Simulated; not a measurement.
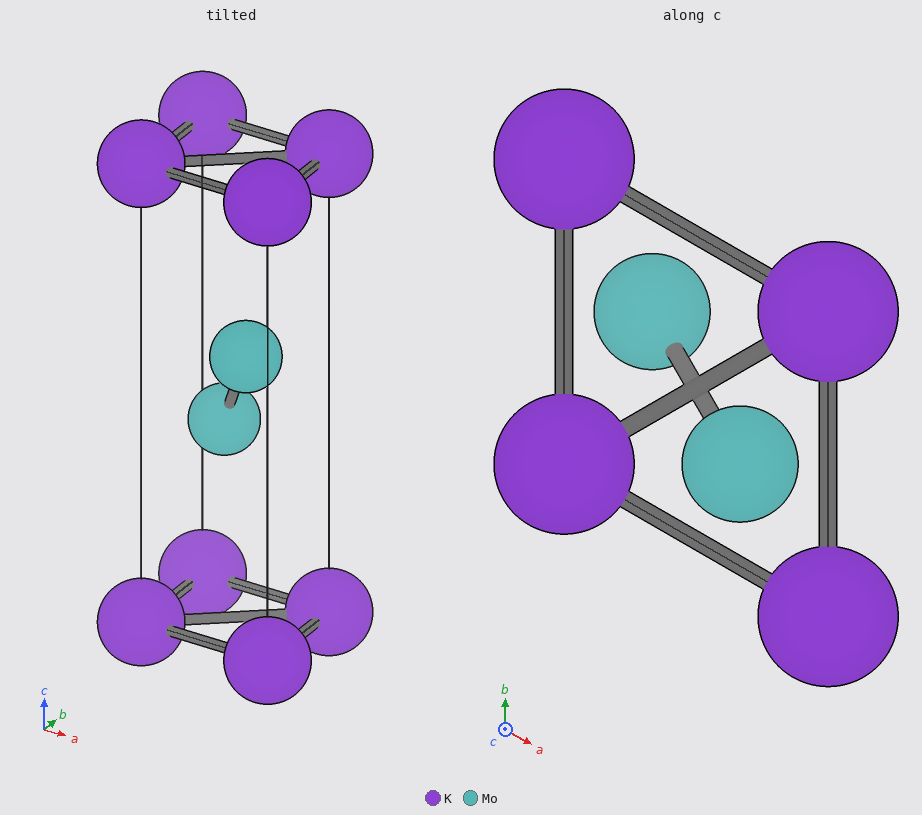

An orthographic ball-and-stick view of the structure, slightly off an axis and along the c axis. The edges of the conventional unit cell are marked. Cell: a = 3.22 Å, b = 3.22 Å, c = 7.99 Å, α = 90.00°, β = 90.00°, γ = 120.00°.

The initial geometry was a structure type filled with these elements by a generator (whether the compound takes this form wasn't checked). Earlier steps of the study may have refined or changed the cell and positions. A calculation with the program used it as input.

> Give a description of the structure.

Chemical formula KMo$_{2}$. The lattice is primitive hexagonal and the space group P-3m1 (No. 164). One cell contains 1 K, 2 Mo, 3 atoms in all. About every K there are six K at about 3.2 Å. The neighbours of Mo are three Mo in a trigonal pyramidal arrangement at about 2.4 Å. Not all metal-metal contacts are counted. The bonds build K and Mo layers parallel to (001).

Level of theory and settings: DFT PBE, scalar-relativistic, plane waves, PAW, plane waves to 420 eV, an 18×18×6 sampling of the Brillouin zone, Gaussian smearing of 0.1 eV, no spin polarisation.

> Classify it as metallic or gapped, with the value.

A metal: bands cross the Fermi level.

> How are the electrons shared out in a Bader analysis?

K +0.53 e; Mo -0.26 e.

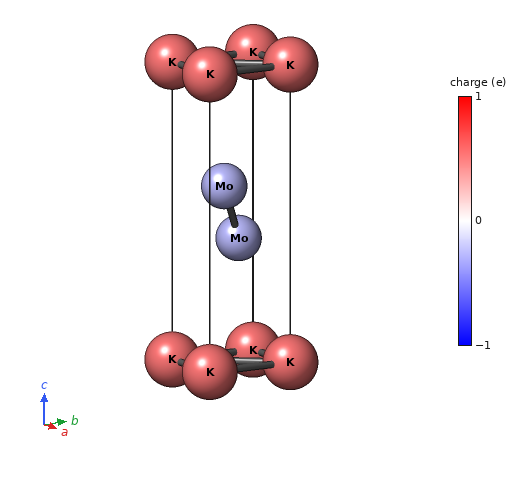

The atoms coloured by those charges. The run's cell of 3 atoms is drawn.

> Does the calculation find this structure at rest?

Yes. All forces vanish to within 0.01 eV/Å. The pressure is 0.0 GPa, close to zero.

Timing: the PBE single point behind this (3 atoms in its input) needed 36 s of wall time on one thread of Intel Xeon 6975P-C (Granite Rapids), with a peak memory of 0.78 GiB. Command: `dft run input.yaml --threads 1 --pin off --max-ram 2048MiB --backend cpu --events-out ev --progress --plain --runs-dir out`. The host was shared, and the program was a development build.
